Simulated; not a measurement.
# LiC− (triplet): trial inputs and their diagnosis at distance C1–Li2 = 3.652 Å

3 inputs are run for LiC− (triplet) as typed; the log has to tell whether the result can be used and what must change.

Program: an electronic-structure code, Gaussian basis. Level of theory: the settings change from run to run. These are calculated values, not measurements.

48 further runs of the same task are left out: 34 for a known fault of the program, 12 that didn't finish, 2 set aside as unsound or not needed. Runs told in other sessions of the task aren't counted.

## 1. The geometry

The geometry derives from a PBE0/def2-TZVPD stationary point (not a proven minimum). One bond is set to the value named and the two fragments are kept rigid.

2 atoms, charge -1, spin multiplicity 3.

Atoms are counted from 1 here; the program's logs count them from 0.

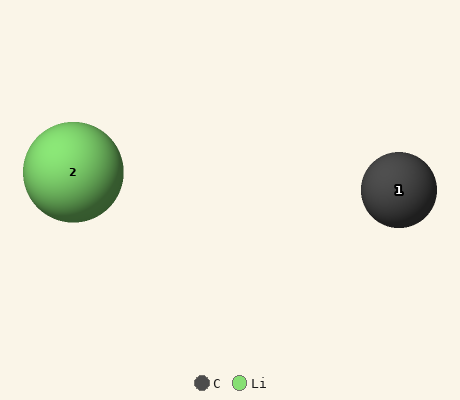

The structure; carbon dark grey, lithium green; atoms are numbered from 1 in the order of the file.

## 2. Attempt 1

Input file in.yaml:

```yaml
crystal:
  periodic: [false, false, false]
  atoms:
    - {symbol: C, position_ang: [0.000000, 0.000000, 0.000000]}
    - {symbol: Li, position_ang: [0.000000, 0.000000, 3.652000]}
basis:
  gaussian: {orbitals: def2-mTZVP}
total_charge: -1
correlation: {active_space: {window: {electrons: 4, orbitals: 4}}}
magnetization: {spin_polarized: true, initial_magnetization: 2}
```

Command:

```bash
> dft run in.yaml --threads 1 --pin off --events-out ev --progress --plain --max-ram 2393MiB
```

Standard output:

```text
Error: invalid value for `correlation.active_space`: it starts from restricted Hartree–Fock orbitals; set hamiltonian.xc: hf without magnetization.spin_polarized
```

Wall time 0.03 s (1 thread of Arm Neoverse V1, shared host).

**Diagnosis.** The run was refused. An active space is asked on unrestricted orbitals. To mend it, drop spin_polarized: true.

## 3. Attempt 2

Input file in.yaml:

```yaml
crystal:
  periodic: [false, false, false]
  atoms:
    - {symbol: C, position_ang: [0.000000, 0.000000, 0.000000]}
    - {symbol: Li, position_ang: [0.000000, 0.000000, 3.652000]}
basis:
  gaussian: {orbitals: "6-31++G**"}
total_charge: -1
magnetization: {spin_polarized: false, initial_magnetization: 2}
correlation: {method: fic_mrcisd_q, electrons: outside_noble_gas}
scf: {lower_state_search: full}
```

Same command.

Standard output:

```text
Error: this correlation method needs an active space: name one as the reference
```

Wall time 0.03 s (1 thread of Arm Neoverse V1, shared host).

**Diagnosis.** The run was refused. This method needs an active space and has none. To mend it, add an active_space block.

## 4. Attempt 3

Input file in.yaml:

```yaml
crystal:
  periodic: [false, false, false]
  atoms:
    - {symbol: C, position_ang: [0.000000, 0.000000, 0.000000]}
    - {symbol: Li, position_ang: [0.000000, 0.000000, 3.652000]}
basis:
  gaussian: {orbitals: def2-SVPD}
total_charge: -1
magnetization: {spin_polarized: false, initial_magnetization: 2}
hamiltonian: {xc: hf}
symmetry: c1
output: {orbitals: {seedname: orbitals}}
```

The command is unchanged.

Standard output:

```text
Error: YAML parse error: error: line 11 column 1: unknown field `symmetry`, expected one of crystal, accuracy, basis, kpoints, hamiltonian, magnetization, projection, total_charge, correlation, batch, efield, external_charges, scf, relax, neb, saddle, md, ramp, phonons, dielectric, real_time, elastic, magnetic_configurations, gw, evaluate, workflow, output, checkpoint, execution
  --> <input>:11:1
   |
 9 | magnetization: {spin_polarized: false, initial_magnetization: 2}
10 | hamiltonian: {xc: hf}
11 | symmetry: c1
   | ^ unknown field `symmetry`, expected one of crystal, accuracy, basis, kpoints, hamiltonian, magnetization, projection, total_charge, correlation, batch, efield, external_charges, scf, relax, neb, saddle, md, ramp, phonons, dielectric, real_time, elastic, magnetic_configurations, gw, evaluate, workflow, output, checkpoint, execution
12 | output: {orbitals: {seedname: orbitals}}
   |
```

It took 0.03 s on 1 thread of Arm Neoverse V1, shared host.

Diagnosis: The run was refused. The input holds a key that the program doesn't read here. To mend it, remove it or spell it as the reference does.

## 5. Summary

```csv
attempt,level,ended,cause,time
1,"CASSCF(4,4)/def2-mTZVP",refused,an active space is asked on unrestricted orbitals,0.03 s
2,'fic_mrcisd_q'/6-31++G**,refused,this method needs an active space and has none,0.03 s
3,HF (ROHF)/def2-SVPD,refused,the input holds a key that the program doesn't read here,0.03 s
```

3 refused.
